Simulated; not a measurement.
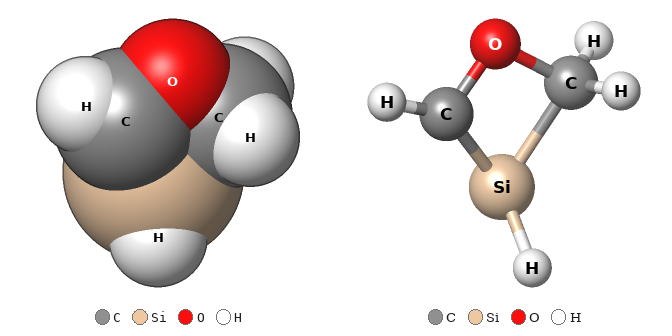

The same structure drawn twice, from different directions.

The geometry was computed by an optimisation with PBE0-D4/def2-TZVP. No frequency run is at hand to confirm it as a minimum.

Count the atoms of each element.

C2H4OSi, 8 atoms: 2 carbon, 4 hydrogen, 1 oxygen and 1 silicon.

How many sets of symmetry-equivalent atoms are there?

8: 1 C, 1 Si, 1 C, 1 O, 1 H, 1 H, 1 H, 1 H.

The parts below concern this one geometry. Atoms keep their numbers from picture to picture.

### Geometry

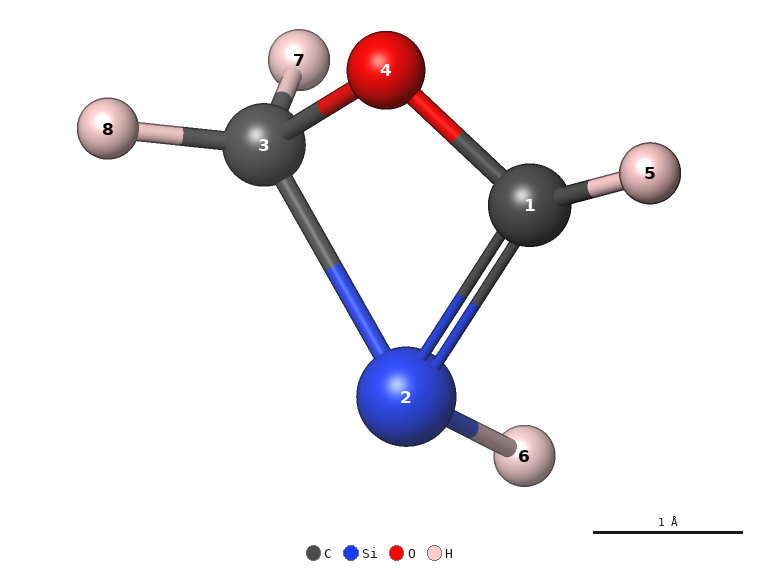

No frequency run is at hand to confirm it as a minimum.

Give these bond angles: Si2–C1–O4, Si2–C1–H5, O4–C1–H5, C1–Si2–C3, C1–Si2–H6, C3–Si2–H6, Si2–C3–O4, Si2–C3–H7, Si2–C3–H8, O4–C3–H7, O4–C3–H8, H7–C3–H8, C1–O4–C3.

```tsv
angle	degrees
Si2–C1–O4	98.5
Si2–C1–H5	145.2
O4–C1–H5	114.4
C1–Si2–C3	69.1
C1–Si2–H6	111.9
C3–Si2–H6	115.9
Si2–C3–O4	88.3
Si2–C3–H7	113.9
Si2–C3–H8	123.0
O4–C3–H7	108.2
O4–C3–H8	109.3
H7–C3–H8	110.7
C1–O4–C3	100.5
```

### Electronic properties

No frequency run is at hand to confirm it as a minimum. Method: RKS PBE0-D4/def2-TZVPP.

Predict the main results.

- HOMO energy (Kohn–Sham orbital): −5.94 eV
- LUMO energy (Kohn–Sham orbital): −1.97 eV
- HOMO–LUMO gap: 3.97 eV
- dispersion correction: −13.1 kJ/mol

### Dipole moment

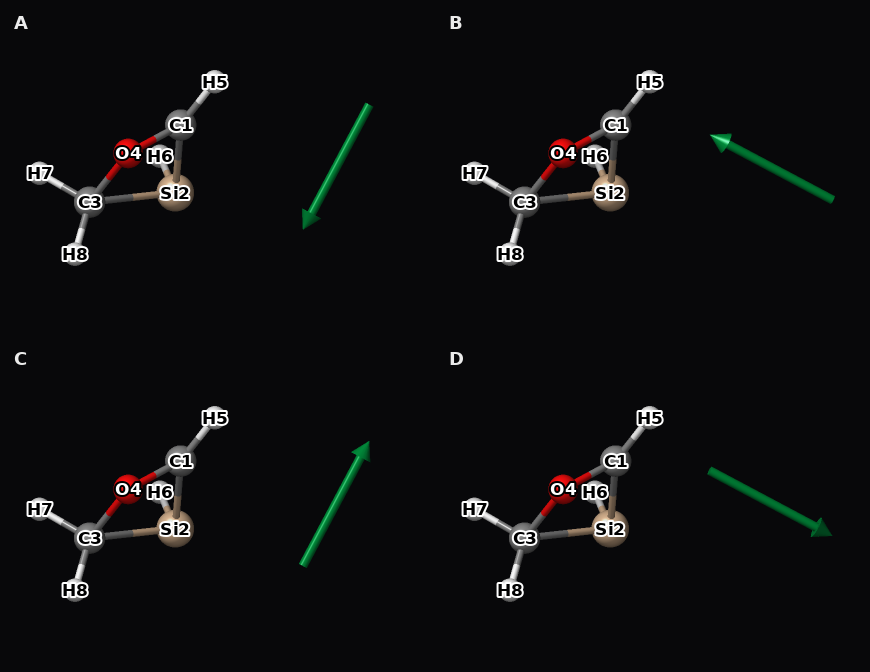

The same molecule four times, each with an arrow. No frequency run is at hand to confirm it as a minimum. Method: RKS PBE0-D4/def2-TZVP.

Which arrow points along the dipole moment, from the negative to the positive end?

B. The dipole moment is 0.88 D; it points from the side of Si2 to the side of H7 (the outermost atoms at the two ends).

### Charges

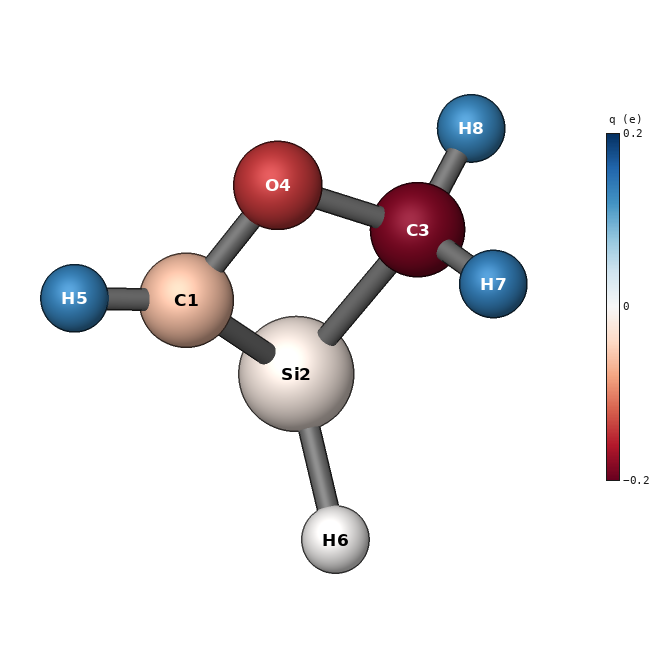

Atoms are coloured by their Mulliken charges. No frequency run is at hand to confirm it as a minimum. Level of theory: RKS PBE0-D4/def2-TZVP.

Which atom carries the highest charge (most positive or least negative)?

H5, H7 (0.14 e).

And the lowest?

C3 (−0.19 e).

Give the Mulliken charges atom by atom.

```csv
atom,value (e)
C1,−0.06
Si2,−0.02
C3,−0.19
O4,−0.14
H5,0.14
H6,0.00
H7,0.14
H8,0.13
```

Mulliken values depend strongly on the basis set and can even reverse the polarity of a bond.

Wall time of the runs with 8 atoms in the input: PBE0-D4/def2-TZVPP, 1.9 s; PBE0-D4/def2-TZVP relaxation, 24 s. They ran on 2 threads of Intel Xeon 6975P-C. Launch command: `dft run in.yaml --threads 2 --pin off --events-out ev --progress --plain --max-ram 4352MiB`. The times give a sense of scale, and aren't a controlled comparison. The hosts were shared, and the program was a development build.
